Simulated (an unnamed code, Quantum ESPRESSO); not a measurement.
# 1T-GeS2, 1 layer in a field-effect set-up, part 2 of 7

Aim: where the induced charge goes and how the bands change when 1T-GeS2, 1 layer is doped by a gate.

Quantum ESPRESSO 7.5; plane-wave DFT, PBE, PseudoDojo norm-conserving pseudopotentials; geometry by the unnamed code with PAW datasets.

So far: Starting point; Relaxation with the unnamed code.

### 3. Self-consistent run: neutral sheet, no gate

The neutral sheet is the reference for densities and bands.

Level of this step: plane-wave DFT, PBE, PseudoDojo norm-conserving pseudopotentials (Quantum ESPRESSO 7.5).

Contents of g0.in:

```
&control
  prefix = 'g0'
  outdir = './out'
  pseudo_dir = './pseudo'
  calculation = 'scf'
  tprnfor = .true.
  tefield = .true.
  dipfield = .true.
/
&system
  ibrav = 0
  nat = 3
  ntyp = 2
  ecutwfc = 70
  ecutrho = 280
  occupations = 'smearing'
  smearing = 'fd'
  degauss = 0.004
  edir = 3
  emaxpos = 0.231812
  eopreg = 0.01
  eamp = 0.0
  nbnd = 19
/
&electrons
  conv_thr = 1e-07
  mixing_beta = 0.4
  electron_maxstep = 120
  mixing_mode = 'local-TF'
/
ATOMIC_SPECIES
  S   32.0600  S.dojo-sr-pbe-0.4.1-standard.upf
  Ge  72.6300  Ge.dojo-sr-pbe-0.4.1-standard.upf
CELL_PARAMETERS angstrom
  3.44532995904922 -0.00000000000000 0.00000000000000
  -1.72266497952461 2.98374326895623 0.00000000000000
  0.00000000000000 0.00000000000000 23.78885438200000
ATOMIC_POSITIONS crystal
  S   0.666666666667 0.333333333333 0.441298267569
  Ge  0.000000000000 0.000000000000 0.500000017654
  S   0.333333333333 0.666666666667 0.558701714776
K_POINTS automatic
  12 12 1 0 0 0
```

Launch:

```sh
$ OMP_NUM_THREADS=1 mpirun -n 4 pw.x -nk 4 -in g0.in > g0.out
```

Log:

```text
Program PWSCF v.7.5 starts
[citation notice left out]

     Parallel version (MPI & OpenMP), running on       4 processor cores
     Number of MPI processes:                 4
     Threads/MPI process:                     1

     MPI processes distributed on     1 nodes
[...]
Current dimensions of program PWSCF are:
     Max number of different atomic species (ntypx) = 10
     Max number of k-points (npk) =  40000
     Max angular momentum in pseudopotentials (lmaxx) =  4
     Presently no symmetry can be used with electric field

     K-points division:     npool     =       4
     Subspace diagonalization in iterative solution of the eigenvalue problem:
     a serial algorithm will be used

     G-vector sticks info
     --------------------
     sticks:   dense  smooth     PW     G-vecs:    dense   smooth      PW
     Sum         823     823    253               130709   130709   22705

     Using Slab Decomposition

     bravais-lattice index     =            0
     lattice parameter (alat)  =       6.5107  a.u.
     unit-cell volume          =    1650.2981 (a.u.)^3
     number of atoms/cell      =            3
     number of atomic types    =            2
     number of electrons       =        26.00
     number of Kohn-Sham states=           19
     kinetic-energy cutoff     =      70.0000  Ry
     charge density cutoff     =     280.0000  Ry
     scf convergence threshold =      1.0E-07
     mixing beta               =       0.4000
     number of iterations used =            8  local-TF  mixing
     Exchange-correlation= PBE
                           (   1   4   3   4   0   0   0)

     celldm(1)=   6.510730  celldm(2)=   0.000000  celldm(3)=   0.000000
     celldm(4)=   0.000000  celldm(5)=   0.000000  celldm(6)=   0.000000

     crystal axes: (cart. coord. in units of alat)
               a(1) = (   1.000000  -0.000000   0.000000 )
               a(2) = (  -0.500000   0.866025   0.000000 )
               a(3) = (   0.000000   0.000000   6.904667 )

     reciprocal axes: (cart. coord. in units 2 pi/alat)
               b(1) = (  1.000000  0.577350 -0.000000 )
               b(2) = (  0.000000  1.154701 -0.000000 )
               b(3) = ( -0.000000 -0.000000  0.144830 )

     PseudoPot. # 1 for S  read from file:
     ./pseudo/S.dojo-sr-pbe-0.4.1-standard.upf
     Pseudo is Norm-conserving + core correction, Zval =  6.0
     Generated using ONCVPSP code by D. R. Hamann
     Using radial grid of 1146 points,  6 beta functions with:
                l(1) =   0
                l(2) =   0
                l(3) =   1
                l(4) =   1
                l(5) =   2
                l(6) =   2

     PseudoPot. # 2 for Ge read from file:
     ./pseudo/Ge.dojo-sr-pbe-0.4.1-standard.upf
     Pseudo is Norm-conserving + core correction, Zval = 14.0
     Generated using ONCVPSP code by D. R. Hamann
     Using radial grid of 1560 points,  6 beta functions with:
                l(1) =   0
                l(2) =   0
                l(3) =   1
                l(4) =   1
                l(5) =   2
                l(6) =   2

     atomic species   valence    mass     pseudopotential
     S                 6.00    32.06000     S ( 1.00)
     Ge               14.00    72.63000     Ge( 1.00)

     No symmetry found

   Cartesian axes

     site n.     atom                  positions (alat units)
         1        S      tau(   1) = (   0.5000000   0.2886751   3.0470174  )
         2        Ge     tau(   2) = (   0.0000000   0.0000000   3.4523334  )
         3        S      tau(   3) = (  -0.0000000   0.5773503   3.8576490  )

     number of k points=    74  Fermi-Dirac smearing, width (Ry)=  0.0040
                       cart. coord. in units 2pi/alat
        k(    1) = (   0.0000000   0.0000000   0.0000000), wk =   0.0138889
        k(    2) = (   0.0000000   0.0962250   0.0000000), wk =   0.0277778
        k(    3) = (   0.0000000   0.1924501   0.0000000), wk =   0.0277778
        k(    4) = (   0.0000000   0.2886751   0.0000000), wk =   0.0277778
        k(    5) = (   0.0000000   0.3849002   0.0000000), wk =   0.0277778
        k(    6) = (   0.0000000   0.4811252   0.0000000), wk =   0.0277778
        k(    7) = (   0.0000000  -0.5773503   0.0000000), wk =   0.0138889
        k(    8) = (   0.0833333   0.0481125   0.0000000), wk =   0.0277778
        k(    9) = (   0.0833333   0.1443376   0.0000000), wk =   0.0277778
        k(   10) = (   0.0833333   0.2405626   0.0000000), wk =   0.0277778
[...]
k(   74) = (  -0.5000000  -0.8660254   0.0000000), wk =   0.0138889

     Dense  grid:   130709 G-vectors     FFT dimensions: (  36,  36, 240)

     Initial potential from superposition of free atoms

     starting charge      25.9991, renormalised to      26.0000

     negative rho (up, down):  3.825E-05 0.000E+00

     Adding external electric field

     Computed dipole along edir(3) :
        Dipole               -0.0001 Ry au,         -0.0001 Debye
        Dipole field         -0.0000 Ry au,

        Potential amp.        0.0000 Ry
        Total length         44.5049 bohr

     Starting wfcs are   17 randomized atomic wfcs +    2 random wfcs

     Self-consistent Calculation

     iteration #  1     ecut=    70.00 Ry     beta= 0.40
     Davidson diagonalization with overlap
     ethr =  1.00E-02,  avg # of iterations =  6.6

     Threshold (ethr) on eigenvalues was too large:
     Diagonalizing with lowered threshold

     Davidson diagonalization with overlap
     ethr =  3.36E-04,  avg # of iterations =  4.0

     negative rho (up, down):  5.489E-06 0.000E+00

     Adding external electric field

     Computed dipole along edir(3) :
        Dipole               -0.0074 Ry au,         -0.0188 Debye
        Dipole field         -0.0001 Ry au,

        Potential amp.        0.0050 Ry
        Total length         44.5049 bohr

     total energy              =    -222.83996437 Ry
     estimated scf accuracy    <       0.08682956 Ry

     iteration #  2     ecut=    70.00 Ry     beta= 0.40
[...]
negative rho (up, down):  1.625E-06 0.000E+00

[...]
Dipole               -0.0293 Ry au,         -0.0746 Debye
[...]
total energy              =    -222.82604508 Ry
     estimated scf accuracy    <       0.03790465 Ry

     iteration #  3     ecut=    70.00 Ry     beta= 0.40
[...]
Dipole               -0.0416 Ry au,         -0.1058 Debye
[...]
total energy              =    -222.83178665 Ry
     estimated scf accuracy    <       0.00123437 Ry

     iteration #  4     ecut=    70.00 Ry     beta= 0.40
[...]
Dipole               -0.0482 Ry au,         -0.1225 Debye
[...]
total energy              =    -222.83189728 Ry
     estimated scf accuracy    <       0.00030584 Ry

     iteration #  5     ecut=    70.00 Ry     beta= 0.40
[...]
Dipole               -0.0481 Ry au,         -0.1221 Debye
[...]
total energy              =    -222.83190381 Ry
     estimated scf accuracy    <       0.00014422 Ry

     iteration #  6     ecut=    70.00 Ry     beta= 0.40
[...]
Dipole               -0.0401 Ry au,         -0.1018 Debye
[...]
total energy              =    -222.83189437 Ry
     estimated scf accuracy    <       0.00007811 Ry

     iteration #  7     ecut=    70.00 Ry     beta= 0.40
[...]
Dipole               -0.0285 Ry au,         -0.0723 Debye
[...]
total energy              =    -222.83189387 Ry
     estimated scf accuracy    <       0.00004020 Ry

     iteration #  8     ecut=    70.00 Ry     beta= 0.40
[...]
Dipole               -0.0149 Ry au,         -0.0380 Debye
[...]
total energy              =    -222.83189289 Ry
     estimated scf accuracy    <       0.00002260 Ry

     iteration #  9     ecut=    70.00 Ry     beta= 0.40
[...]
negative rho (up, down):  8.748E-05 0.000E+00

[...]
Dipole               -0.0051 Ry au,         -0.0130 Debye
[...]
total energy              =    -222.83189370 Ry
     estimated scf accuracy    <       0.00001323 Ry

     iteration # 10     ecut=    70.00 Ry     beta= 0.40
[...]
negative rho (up, down):  1.608E-04 0.000E+00

[...]
Dipole               -0.0010 Ry au,         -0.0025 Debye
[...]
total energy              =    -222.83189563 Ry
     estimated scf accuracy    <       0.00000375 Ry

     iteration # 11     ecut=    70.00 Ry     beta= 0.40
[...]
negative rho (up, down):  1.536E-04 0.000E+00

[...]
Dipole               -0.0007 Ry au,         -0.0018 Debye
[...]
total energy              =    -222.83189636 Ry
     estimated scf accuracy    <       0.00000094 Ry

     iteration # 12     ecut=    70.00 Ry     beta= 0.40
[...]
negative rho (up, down):  5.570E-05 0.000E+00

[...]
Dipole               -0.0003 Ry au,         -0.0007 Debye
[...]
total energy              =    -222.83189687 Ry
     estimated scf accuracy    <       0.00000030 Ry

     iteration # 13     ecut=    70.00 Ry     beta= 0.40
[...]
Dipole               -0.0003 Ry au,         -0.0009 Debye
[...]
End of self-consistent calculation

          k = 0.0000 0.0000 0.0000 ( 16337 PWs)   bands (ev):

   -27.7398 -27.7398 -27.7156 -27.7095 -27.7095 -17.8818 -15.5307  -8.9497
    -4.3978  -3.7825  -3.7825  -3.4380  -3.4380  -1.0255   0.7742   1.6357
     1.6357   2.7316   2.8493

          k = 0.0000 0.0962 0.0000 ( 16329 PWs)   bands (ev):

   -27.7407 -27.7380 -27.7145 -27.7107 -27.7096 -17.7881 -15.4660  -8.9533
    -4.6249  -4.3460  -4.1351  -3.7708  -3.2850  -0.6515   1.1615   1.6741
     1.8281   2.9148   2.9485

          k = 0.0000 0.1925 0.0000 ( 16383 PWs)   bands (ev):

   -27.7436 -27.7332 -27.7143 -27.7113 -27.7102 -17.5102 -15.2841  -9.0375
    -5.9363  -4.6834  -4.6250  -4.2440  -3.2477  -0.6067   1.4559   2.2954
     2.5161   3.1477   3.4448

          k = 0.0000 0.2887 0.0000 ( 16345 PWs)   bands (ev):

   -27.7480 -27.7269 -27.7185 -27.7104 -27.7066 -17.0606 -15.0286  -9.4392
    -6.9930  -5.4295  -5.2030  -4.1135  -3.3548  -1.1957   1.7970   2.7679
     2.8583   3.5384   4.1262

          k = 0.0000 0.3849 0.0000 ( 16311 PWs)   bands (ev):

   -27.7531 -27.7223 -27.7217 -27.7094 -27.7016 -16.4688 -14.7955 -10.2245
    -7.6881  -5.8234  -5.6134  -4.0202  -3.5046  -1.8582   1.8112   2.6408
     3.0356   3.7463   4.4857

          k = 0.0000 0.4811 0.0000 ( 16337 PWs)   bands (ev):

   -27.7572 -27.7249 -27.7196 -27.7072 -27.6981 -15.8076 -14.7543 -10.9514
    -8.2088  -5.8730  -5.7968  -4.0242  -3.6212  -2.3390   1.6557   2.5680
     3.1207   3.3020   5.3783

[...]
the Fermi energy is    -2.8476 ev

!    total energy              =    -222.83189686 Ry
     estimated scf accuracy    <       0.00000005 Ry
     smearing contrib. (-TS)   =      -0.00000583 Ry
     internal energy E=F+TS    =    -222.83189104 Ry

     The total energy is F=E-TS. E is the sum of the following terms:
     one-electron contribution =   -1315.31934887 Ry
     hartree contribution      =     663.07480089 Ry
     xc contribution           =     -56.35281689 Ry
     ewald contribution        =     485.76547383 Ry
     electric field correction =       0.00000000 Ry

     convergence has been achieved in  13 iterations

     Forces acting on atoms (cartesian axes, Ry/au):

     atom    1 type  1   force =    -0.00000031   -0.00000027   -0.00031639
     atom    2 type  2   force =    -0.00000000    0.00000041   -0.00010836
     atom    3 type  1   force =     0.00000032   -0.00000014    0.00042475

     Total force =     0.000541     Total SCF correction =     0.000530
     SCF correction compared to forces is large: reduce conv_thr to get better values

[...]
=------------------------------------------------------------------------------=
   JOB DONE.
=------------------------------------------------------------------------------=
```

Hardware: 4 MPI ranks of Intel Xeon 6975P-C (Granite Rapids), shared host.

This step gave:

```
free energy                          : -3031.7824 eV
Fermi energy                         : -2.848 eV
dipole along the normal              : -1.87e-4 e·Å
valence top, on the run's zero       : -3.248 eV
conduction bottom, on the run's zero : -2.509 eV
gap by band count                    : 0.7391 eV
```

The run needed 13 iterations to bring the estimated error under 1e-07 Ry.

### 4. Density by pp.x

plot_num = 0 writes the valence density.

Contents of g0.rho.in:

```
&inputpp
  prefix = 'g0'
  outdir = './out'
  filplot = 'g0.rho.dat'
  plot_num = 0
/
```

Launch:

```sh
$ OMP_NUM_THREADS=1 mpirun -n 4 pp.x -in g0.rho.in > g0.rho.out
```

Log:

```text
[banner, memory and clock lines left out]
Program POST-PROC v.7.5 starts

          URL

     ./out/g0.save/

     IMPORTANT: XC functional enforced from input :
     Exchange-correlation= PBE
                           (   1   4   3   4   0   0   0)
     Any further DFT definition will be discarded
     Please, verify this is what you really want

     Adding external electric field

     Computed dipole along edir(3) :
        Dipole               -0.0003 Ry au,         -0.0009 Debye
        Dipole field         -0.0000 Ry au,

        Potential amp.        0.0002 Ry
        Total length         44.5049 bohr

     Calling punch_plot, plot_num =   0
     Writing data to file  g0.rho.dat
     Message from routine chdens:
     namelist plot not found or invalid, exiting
```

Numbers from this step:

- electrons by integration: 26.00 e

Mean over planes. The valence density, planar mean by z:

| z (Å) | valence density, planar mean (e/Å³) |
| --- | --- |
| 7 | 4.5e-5 |
| 8 | 9.8e-4 |
| 9 | 0.0225 |
| 10 | 0.302 |
| 11 | 0.430 |
| 12 | 1.30 |
| 13 | 0.421 |
| 14 | 0.215 |
| 15 | 0.0116 |
| 16 | 5.1e-4 |
| 17 | 2.3e-5 |

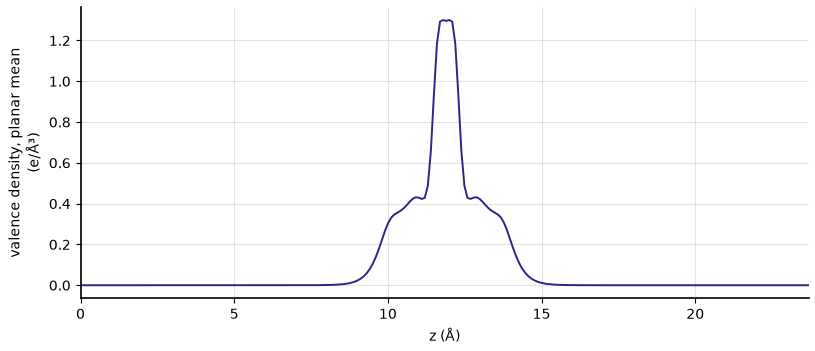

Valence density, planar mean against z.

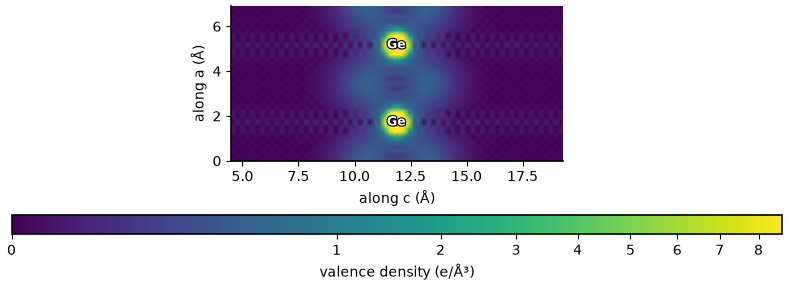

Valence density in the ca plane at fractional y = 0.000, with atoms of Ge within 0.2 Å of it. It is the smooth field of the valence electrons, not physical close to the nuclei. The map starts off the cell's origin, so that atoms lie inside it. The colour scale is stretched toward low values. The far vacuum is left out of the map.

### 5. Potential by pp.x

The neutral sheet's potential is written as the reference.

Contents of g0.pot.in:

```
&inputpp
  prefix = 'g0'
  outdir = './out'
  filplot = 'g0.pot.dat'
  plot_num = 11
/
```

Launch:

```sh
$ OMP_NUM_THREADS=1 mpirun -n 4 pp.x -in g0.pot.in > g0.pot.out
```

[end of part 2 of 7]

[Logs are printed without paths, hosts, clocks, repeated set-up lines and the standing remarks that a program may print on its own settings, such as how far it seeks lower states.]

[Hosts, paths, dates, database ids (printed as entryN), source tags and the programs' standing remarks are cut or masked in the printed files.]

[Maps of the electrostatic potential energy from the unnamed code leave out the sawtooth potential of an applied field or a dipole correction, so their vacuum need not be flat; planar profiles and work functions include it.]
